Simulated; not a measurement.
**CH4AlB: active-space calculation**

Wanted for CH4AlB: an active-space calculation. SMILES: [BH]1[CH2][AlH]1.

All numbers are computed with an electronic-structure code through its Python package. Level of theory: CASSCF/cc-pVDZ.

## (1) Starting point

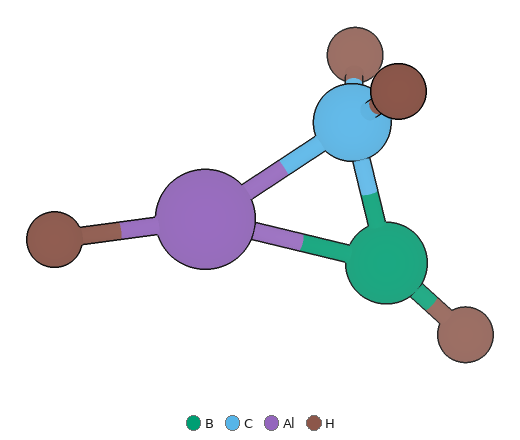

The structure that the script starts from, seen from a chosen angle (boron teal, carbon blue, aluminium purple, hydrogen brown).

Input file ch4alb.xyz:

```xyz
7

B    -0.97970   -0.06110   -0.56060
C    -0.03720    0.55730    0.55570
Al    0.91610   -0.79420   -0.29410
H    -1.99390    0.00390   -1.13580
H    -0.38210    0.33900    1.56940
H     0.29280    1.61590    0.34900
H     2.24520   -1.72880   -0.52950
```

## (2) The code

The input, ch4alb_cas.py:

```python
# -*- coding: utf-8 -*-
"""Static correlation in CH4AlB: natural occupations of an active space."""

import dft

system = dft.Crystal.molecule_from_extxyz("ch4alb.xyz")

calculation = system.calculation().basis(gaussian="cc-pVDZ").correlation(active_electrons=6, active_orbitals=7)
for method in [None]:
    summary = (calculation if method is None else calculation.correlation(method)).run().report
    space = summary["configurations"]
    state = space["states"][0]
    print(method or "casscf", f"total {summary['free_energy_ev'] / 27.211386246:.6f} Ha, active-space state {state['energy']['hartree']:.6f} Ha, mean field {summary['reference_energy_ev'] / 27.211386246:.6f} Ha")
    print("  determinants", state["n_determinants"], " natural occupations", [round(n, 3) for n in space["natural_occupations"]])
print("effectively unpaired electrons, sum of min(n, 2 - n):", round(sum(min(n, 2 - n) for n in space["natural_occupations"]), 3))
```

## (3) What the engine is handed

The engine receives this input:

```yaml
crystal:
  periodic: [false, false, false]
  atoms:
    - { symbol: B, position_ang: [-0.9797, -0.0611, -0.5606] }
    - { symbol: C, position_ang: [-0.0372, 0.5573, 0.5557] }
    - { symbol: Al, position_ang: [0.9161, -0.7942, -0.2941] }
    - { symbol: H, position_ang: [-1.9939, 0.0039, -1.1358] }
    - { symbol: H, position_ang: [-0.3821, 0.339, 1.5694] }
    - { symbol: H, position_ang: [0.2928, 1.6159, 0.349] }
    - { symbol: H, position_ang: [2.2452, -1.7288, -0.5295] }
basis:
  gaussian:
    orbitals: cc-pVDZ
correlation:
  active_space:
    window:
      electrons: 6
      orbitals: 7
```

## (4) Launch

On the command line:

```bash
$ python ch4alb_cas.py
```

What it wrote:

```text
casscf total -306.739573 Ha, active-space state -306.739573 Ha, mean field -306.672891 Ha
  determinants 1225  natural occupations [1.978, 1.974, 1.972, 0.026, 0.022, 0.019, 0.009]
effectively unpaired electrons, sum of min(n, 2 - n): 0.153
```

It took 14 s on 1 thread of Arm Neoverse V1, shared host; peak memory 0.18 GiB.

Lines on the test bed's own set-up are left out of the output.

A comment line of the script is reworded here; the code is as run.

## (5) Size and end state of the run

The report of the run holds:

```csv
item,value
SCF cycles in all,16
orbitals,66
total energy (eV),-8346.80899
```

## (6) Results

| quantity | value |
| --- | --- |
| total energy | -8346.8090 eV |
| natural occupations | 1.978, 1.974, 1.972, 0.026, 0.022, 0.019, 0.009 |

What this shows: The natural occupations stay near whole numbers, so one determinant describes the state well. The geometry is a force-field or estimated start, not a minimum of this method, and the basis set is short of its limit. The active space starts as a window about the frontier orbitals and is then optimised, not chosen by chemistry.
